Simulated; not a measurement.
System: the Pu⁵⁴⁺ ion, configuration [Kr] 4d4 (4d3/2: 4). Computed with the in-house radial solver: Dirac Kohn-Sham, PBE, spin-unpolarised, spherical densities, point nucleus.

```
Z 94
configuration [Kr] 4d4
relativity Dirac
functional pbe,pbe
spin unpolarised
j_filling energy
nucleus point
c 137.035999084
```

Wanted: the large and small radial components of the 4s1/2 spinor.

The spinor has κ = −1: the large component has l = 0 and 3 radial nodes (r = 0.0148, 0.0619 and 0.165 bohr), the small one has l = 1. The small component carries 0.49 % of the norm; ⟨r⟩ = 0.285 bohr and the eigenvalue is −3988 eV.

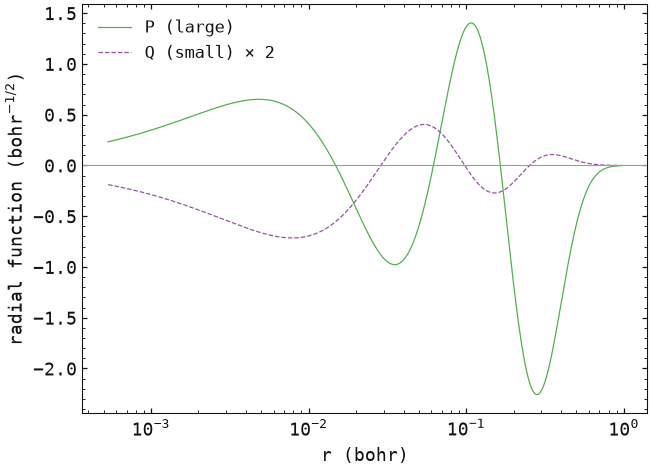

The run behind this took 0.11 s of wall time on one thread (processor not recorded).
